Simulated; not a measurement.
# Single-point calculation, with input and output: V$_{2}$CoO$_{4}$ (part 1 of 2)

V$_{2}$CoO$_{4}$ (C2/m, 14 atoms in the cell), computed with DFT PBE+U, scalar-relativistic, plane waves, PAW, Ueff = 3.3 eV on Co d; Ueff = 3.25 eV on V d, spin-polarised.

Figures and captions count atoms from 1; the log counts them from 0 in places.

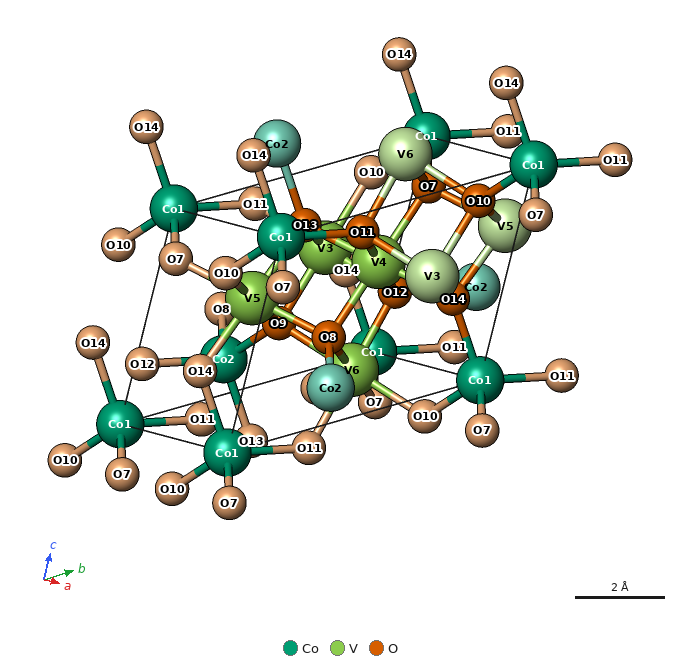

The structure (ball-and-stick view of the reduced cell, seen slightly off an axis; neighbours outside the cell are drawn fainter; atoms are numbered from 1 in the order of the input). Near neighbours in the crystal (not all of them lie inside the picture): Co has 4 O at 2.01 to 2.02 Å; V has 6 O at 2.04 to 2.07 Å; O has 1 Co at 2.01 to 2.02 Å and 3 V at 2.04 to 2.07 Å.

Input file
```yaml
crystal:
  lattice:
    - [0.0055487983, 4.2736561078, 4.2671558468]
    - [4.2861855028, -0.0069805966, 4.2796812808]
    - [4.2792049061, 4.2792049061, 0.0]
  atoms:
    - { symbol: Co, position: [-2.57499e-05, -0.000273762, 0.000149756], spin: 3.0 }
    - { symbol: Co, position: [0.2500257499, 0.250273762, 0.2498502441], spin: -3.0 }
    - { symbol: V, position: [0.625, 0.625, 0.625], spin: 2.0 }
    - { symbol: V, position: [0.125, 0.625, 0.625], spin: 2.0 }
    - { symbol: V, position: [0.625, 0.625, 0.125], spin: 2.0 }
    - { symbol: V, position: [0.625, 0.125, 0.625], spin: 2.0 }
    - { symbol: O, position: [0.8617599585, 0.8667310867, 0.863135775] }
    - { symbol: O, position: [0.3882400415, 0.3832689133, 0.3868642249] }
    - { symbol: O, position: [0.8432835918, 0.3907512241, 0.382982592] }
    - { symbol: O, position: [0.4067164082, 0.8592487759, 0.867017408] }
    - { symbol: O, position: [0.8617599585, 0.8667310867, 0.4083731798] }
    - { symbol: O, position: [0.3882400415, 0.3832689133, 0.8416268203] }
    - { symbol: O, position: [0.3832334393, 0.8438007444, 0.3864829081] }
    - { symbol: O, position: [0.8667665607, 0.4061992556, 0.8635170919] }
basis:
  ecutwfc: 420
  ecutrho_ratio: 4
kpoints:
  mp_grid: { grid: [4, 4, 4] }
hamiltonian:
  xc: pbe
  hubbard:
    sites:
      - { species: Co, l: d, u_eff: 3.3 }
      - { species: V, l: d, u_eff: 3.25 }
scf:
  occupations: { method: gaussian, width: 0.05 }
  lower_state_search: "off"
output:
  forces: true
  stress: true
  eigenvalues: true
  populations: true
  hubbard: { sites: [{ species: Co, l: d }, { species: V, l: d }] }
magnetization:
  spin_polarized: true
checkpoint:
  read: start.run
  write: ck
  compress: false
  write_wavefunctions: false
  write_every: 100000
```

Hardware: 4 threads of Arm Neoverse V1, 24 GiB of memory available, shared host.

Launched with:
```bash
dft run input.yaml --threads 4 --pin off --max-ram 10240MiB --backend cpu --events-out ev --progress --plain --runs-dir out
```

Log
```
Co: projections on atomic orbitals take those of the free atom [Ne] 3s2 3p6 3d7 4s2, of charge +0.00 (hamiltonian.pseudopotentials.projection_atoms); the dataset's partial waves leave at most 1.4e-6 of an orbital's norm unspanned inside its sphere
V: projections on atomic orbitals take those of the free atom [Ne] 3s2 3p6 3d3 4s2, of charge +0.00 (hamiltonian.pseudopotentials.projection_atoms); the dataset's partial waves leave at most 5.8e-7 of an orbital's norm unspanned inside its sphere
O: projections on atomic orbitals take those of the free atom [He] 2s2 2p4, of charge +0.00 (hamiltonian.pseudopotentials.projection_atoms); the dataset's partial waves leave at most 1.9e-8 of an orbital's norm unspanned inside its sphere
Engine: dft, aarch64-unknown-linux-gnu
Pseudopotentials: kind: paw
Pseudopotential: Co, paw, valence charge 17, recommended cutoff 420 eV (normal), Co.paw
Pseudopotential: V, paw, valence charge 13, recommended cutoff 420 eV (normal), V.paw
Pseudopotential: O, paw, valence charge 6, recommended cutoff 420 eV (normal), O.paw
Functional definition: PBE
  parameter kappa = 0.804
  parameter beta = 0.06672455060314922
  exchange = pbe_x(kappa = kappa, mu = beta*pi^2/3)
  correlation = pbe_c(beta = beta)
Crystal: 14 atoms, lattice volume = 156.558 Å³
Basis set: ecut = 420 eV, 3105 PW (Γ), exchange–correlation on 90×90×90 points (8 copies of the dense FFT grid, shifted against one another)
Bands: 89, of which v1, the nominal top of the filled ones, is band 67 counted from 1 (66 counted from 0)
Symmetry: 2 space group operations
Space group: Cm (ITA 8), of the structure as read, at distance tolerance 5.4e-5 Å
Magnetic group: BNS 8.32 (UNI 39), of the structure as read, at distance tolerance 5.4e-5 Å
k-points: 24 of 64 (time reversal used)
Non-local potential: Co, projectors of the file, l = 0: 3, l = 1: 2, l = 2: 3, l = 3: 1
Non-local potential: V, projectors of the file, l = 0: 3, l = 1: 2, l = 2: 3, l = 3: 1
Non-local potential: O, projectors of the file, l = 0: 2, l = 1: 2, l = 2: 1
PAW form: soft (Blöchl's): semilocal exchange-correlation on the pseudo side does not see the compensation charge
PAW one-centre angular grid: Co, 590 points (default); XC on 64 Gauss nodes
PAW one-centre angular grid: V, 590 points (default); XC on 64 Gauss nodes
PAW one-centre angular grid: O, 110 points (default); XC on 64 Gauss nodes
Initial density: read from a saved state, or passed on in memory by an earlier SCF of this step, an earlier step, the calling program or the single point that the run made first
Stability of the state it starts from, as read at its close in the collinear treatment: not read negative (Ritz values of 1 − χ₀K, real part plus size of imaginary part, from 0.031 to 0.033, by its mixing steps under the symmetry group of the SCF that read it); its run was given moments
Starting moments: Σ|m| = 14 μB on 6 of 14 sites; this step starts from the density that it was given
Initial wavefunctions: pseudopotential atomic-orbital guess
Functional: x = pbe(κ = 0.804, μ = 0.2195149727645171), c = pbe(β = 0.06672455060314922)
iter 1 solved again at ethr=7.38e-8 eV; its pass at ethr=3.10e-3 eV (dr2=9.89e-5 eV) is discarded
SCF iter   1: F=—  HF=-26437.323125 eV  |F-HF|=—  |Δ(HF+E_count)|=         —  Δρ=1.91e-5 (↑1.10e-5 ↓1.91e-5)  dr2=7.85e-7  dr2_m=9.16e-8  M=8.000 μB ∫|m|=13.908 μB  β_m=0.30  ethr=7.38e-8  ⟨swp⟩=3.7  Hψ=26405  notcnv=0
preconditioner: auto → Resta (q_TF=auto, 2.658 Å⁻¹)  ε∞=8.1  [insulator: Δε(μ)=1.699 eV  Ē_g=10.321 eV  σ=0.050 eV  W_gap=1.00  n_scr=58 (ndim 8)  ℏωp=27.5 eV  f_vac=0.038  D(μ)=0.00/eV (n_scr^D=0)  ε∞_Penn≈8.1]
spin=Collinear: Resta preconditioning applied to the charge; magnetization (m = ρ↑ − ρ↓) channel mixes plain (no charge-response kernel on spin).
SCF iter   2: F=—  HF=-26437.323125 eV  |F-HF|=—  |Δ(HF+E_count)|=   1.51e-8  Δρ=1.01e-5 (↑8.86e-6 ↓1.01e-5)  dr2=1.16e-7  dr2_m=6.89e-8  M=8.000 μB ∫|m|=13.908 μB  β_m=0.44  ethr=5.86e-10  ⟨swp⟩=2.1  Hψ=6118  notcnv=0
SCF iter   3: F=-26437.323125 eV  HF=-26437.323125 eV  |F-HF|=8.39e-8  |Δ(HF+E_count)|=   2.25e-7  Δρ=6.77e-6 (↑6.77e-6 ↓5.13e-6)  dr2=3.61e-8  dr2_m=3.17e-8  M=8.000 μB ∫|m|=13.908 μB  ethr=7.46e-11  ⟨swp⟩=5.8  Hψ=12349  notcnv=0
SCF 1 converged in 3 iterations: F = -26437.323125 eV  dr2 = 3.61e-8
  greatest PAW one-centre occupation: 1.003 electrons in one spin orbital (limit 2), on the Co atom at site 1 (counted from 0), in its partial waves of l = 1
WARN: this result may not be the lowest state: it starts from a saved state, and a run that led to that state saw a lower one. See that run's warnings
SCF converged after 3 iterations
Magnetization: 8.0000 μB (71.0000 up, 63.0000 down)
Absolute magnetization: 13.9051 μB (∫|ρ↑−ρ↓|, with the PAW one-centre terms)
Spin contamination: 2.9534 ħ² per cell (⟨S²⟩ above its minimum at these occupations)
Per-site moments (μB) at R_I (Å): [(2.5018917141338033, 0.8273337429012951), (-2.4473100270579606, 0.8273337429012957), (1.5740633802547157, 0.842411072909408), (1.5764349471716086, 0.8421470848471201), (1.5740633802547135, 0.8424110729094075), (1.5706598609371276, 0.84015055003321), (0.023976247534926096, 0.8317001878883761), (-0.04966027601526913, 0.8317001876841115), (-0.049803674280682254, 0.8273337429012957), (0.026393133608092714, 0.8273337429012951), (0.0239762475349262, 0.8317001878883761), (-0.0496602760152691, 0.8317001876841111), (-0.03989398598121688, 0.8299335212396034), (0.03477630415437988, 0.8299335212396026)]
Free energy (F): -26437.323125 eV
Harris-Foulkes:  -26437.323125 eV  (|F-HF|=8.39e-8)
Internal energy: -26437.323125 eV  (E = F + TS)
E sigma→0 (E₀):  -26437.323125 eV
Fermi energy:    11.297833 eV
--- Per-component energies (eV) ---
  E_band       = -1632.183395
  E_kinetic    = 3616.827506
  E_local      = -14365.405334  (includes V_loc(G=0)·N_el)
  E_nonlocal   = 1133.870063
  E_hartree    = 5937.195904
  E_xc         = -1416.956201
  E_vxc        = -1807.027990  (∫ρ·V_xc dr)
  E_hubbard    = 7.972579  (on-site DFT+U / exact-exchange correction)
  E_vhub       = -29.211833  (the Hubbard potential's part of the band-sum identity)
  E_paw        = -8752.083117  (= ΣΔE_a)
  E_vpaw       = -2055.654428  (= ΣTr[D̂ρ^β])
  E_aug_tail   = 0.020638  (compensation charges beyond the density's cutoff)
  E_ewald      = -12598.765163
  E_smearing   = -0.000000  (= −TS)
  E_closure    = 0.000000  (closes the sum)
  Σ components = -26437.323125   (vs F -26437.323125, Δ=0.00e0)
--- Forces (eV/Å), atoms counted from 1 ---
  atom   1  Co     0.03707028    -0.03707028    -0.00886763
  atom   2  Co    -0.02873666     0.02873666     0.00776762
  atom   3  V     -0.08022069    -0.04774769    -0.06868847
  atom   4  V     -0.06304080     0.06304080     0.08318210
  atom   5  V      0.04774769     0.08022069    -0.06868847
  atom   6  V      0.07794693    -0.07794693     0.04848377
  atom   7  O      0.08064130    -0.01679590    -0.02464581
  atom   8  O     -0.06582309     0.03416847     0.03922536
  atom   9  O      0.16363303    -0.16363303     0.14904832
  atom  10  O     -0.14277173     0.14277173    -0.15390176
  atom  11  O      0.01679590    -0.08064130    -0.02464581
  atom  12  O     -0.03416847     0.06582309     0.03922536
  atom  13  O      0.05612964    -0.05612964    -0.24001979
  atom  14  O     -0.06521169     0.06521169     0.22254416
  max |Σ_I F_I| component: 1.89e-5 eV/Å
--- Stress (GPa, compression-positive) ---
       -0.965088       0.361831      -0.343676
        0.361831      -0.965088       0.343676
       -0.343722       0.343722      -0.322990
  P = ⅓ Tr σ = -0.7511 GPa (-7.511 kbar)
--- Band table (eV; the first three rows and the last of 48) ---
  k-point 0 ↑: bands = ["-86.3107", "-82.8180", "-54.5575", "-54.5315", "-54.5210", "-54.5152", "-49.5858", "-49.5831", "-49.5727", "-46.1653", "-46.1614", "-46.1588", "-28.5999", "-28.5418", "-28.5318", "-28.5067", "-28.4799", "-28.4459", "-28.4029", "-28.3383", "-28.2309", "-28.1419", "-28.1210", "-28.1170", "-8.4924", "-7.4087", "-7.4081", "-7.3487", "-7.3086", "-7.1767", "-7.1740", "-7.1166", "2.8224", "4.1647", "4.2436", "4.2866", "4.7979", "4.8169", "4.8235", "4.8922", "5.0353", "5.0422", "5.9263", "5.9723", "6.5123", "6.6546", "6.6602", "6.7039", "6.7173", "6.7467", "7.2889", "7.2959", "7.6366", "7.6376", "7.6570", "7.8040", "7.8212", "7.8267", "8.6254", "8.6724", "8.7429", "8.7510", "8.7512", "9.1830", "9.2636", "9.4012", "9.4995", "9.5010", "9.5743", "10.1127", "10.2122", "12.2108", "12.2744", "12.6944", "12.7909", "13.1394", "13.1465", "13.1558", "13.5739", "14.5478", "14.5955", "14.6411", "14.6664", "14.7863", "14.8213", "14.8458", "14.8724", "17.5547", "18.1704"]
  k-point 1 ↑: bands = ["-86.3105", "-82.8178", "-54.5550", "-54.5315", "-54.5215", "-54.5171", "-49.5858", "-49.5831", "-49.5727", "-46.1653", "-46.1614", "-46.1588", "-28.5879", "-28.5361", "-28.5281", "-28.4988", "-28.4790", "-28.4330", "-28.4095", "-28.3541", "-28.2269", "-28.1496", "-28.1378", "-28.1194", "-8.3533", "-7.4925", "-7.3977", "-7.3643", "-7.3361", "-7.2102", "-7.1851", "-7.1293", "3.1065", "4.3105", "4.3764", "4.3995", "4.6910", "4.7903", "4.8253", "5.0947", "5.1629", "5.3194", "5.9067", "5.9784", "6.4022", "6.4286", "6.5423", "6.5622", "6.6526", "6.7353", "7.0241", "7.1188", "7.1878", "7.3346", "7.4168", "7.9126", "7.9345", "7.9675", "7.9883", "8.4506", "8.5244", "8.8368", "8.9883", "9.2398", "9.5004", "9.5252", "9.6496", "9.7008", "9.7720", "10.1352", "10.2005", "12.2233", "12.3345", "12.6459", "12.7174", "13.1217", "13.1482", "13.1759", "14.3169", "14.4119", "14.4638", "14.5029", "14.5413", "14.6624", "14.7162", "14.7731", "14.8075", "17.1597", "18.3750"]
```

Time and hardware: the run behind this (14 atoms in its input, 3 SCF iterations) took 19 s of wall time on 4 threads of Arm Neoverse V1. The machine was shared, and the program was a development build.
